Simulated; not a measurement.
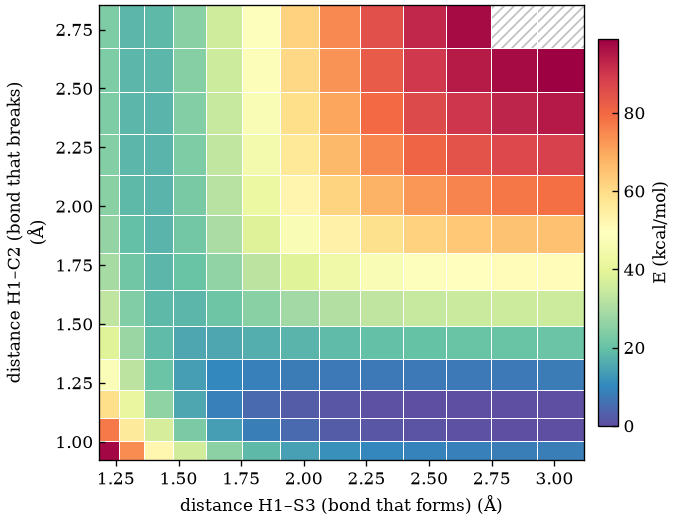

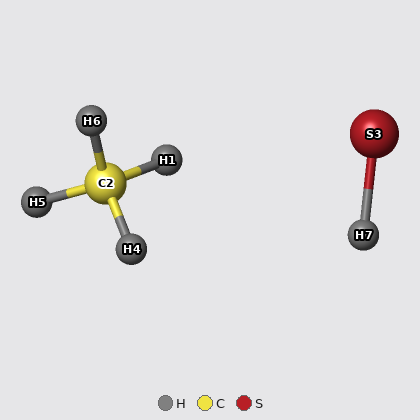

Energy landscape of the reacting system CH₅S (fragments CH₄ + HS where the first distance is long, H₂S + CH₃ where the second is long), spin multiplicity 2. First axis: distance H1–S3 (bond that forms). Second axis: distance H1–C2 (bond that breaks). Relaxed at each point: all other coordinates. The grid has 13 × 13 points. At 2 points there is no value. Points are written as (first, second). Energies are in kcal/mol, from the lowest grid point. In part of the range the unrestricted reference is strongly spin-contaminated. These are results of UKS B3LYP-D4/def2-SVP, not measurements.

The picture shows one coloured cell a grid point, hatched blanks where no value was computed. The second picture is the structure at the lowest point.

Question: Summarise what can be read from the map.

Answer: The lowest grid point is at (2.838 Å, 1.155 Å). Some other grid points that lie below all their computed neighbours, which need not make them true minima: (1.416 Å, 2.047 Å) (18 kcal/mol higher). The highest grid point, (3.024 Å, 2.577 Å), lies 99 kcal/mol above the lowest.

Grid values (kcal/mol):

```tsv
second ↓, first →	1.224	1.305	1.416	1.542	1.680	1.827	1.981	2.142	2.308	2.480	2.657	2.838	3.024
2.763	23	18	18	25	36	49	62	75	85	93	97	–	–
2.577	23	18	18	24	35	48	61	73	83	90	95	97	99
2.396	24	18	18	24	34	47	59	71	80	86	90	93	95
2.219	24	18	18	23	33	45	57	67	75	81	84	87	88
2.047	25	19	18	23	32	42	53	62	68	73	76	77	79
1.881	27	20	18	22	30	38	47	54	59	62	64	65	66
1.720	29	21	18	20	26	33	39	44	47	49	50	51	51
1.566	33	24	18	18	21	25	29	31	33	34	35	35	36
1.419	39	27	19	15	15	16	18	19	19	20	20	20	21
1.281	47	33	21	14	10	9	8	8	8	8	8	8	8
1.155	59	41	26	15	9	5	3	1	1	0	0	0	0
1.044	77	56	37	23	14	8	5	3	1	1	0	0	0
0.963	97	74	52	36	25	19	14	12	10	9	9	8	8
```

Each point was launched as `dft run input.yaml --threads 1 --pin off --max-ram 2560MiB --backend cpu --events-out ev --progress --plain --runs-dir out`. The whole map (167 points run) took 51 min on 1 thread of Arm Neoverse V1, on a shared host.
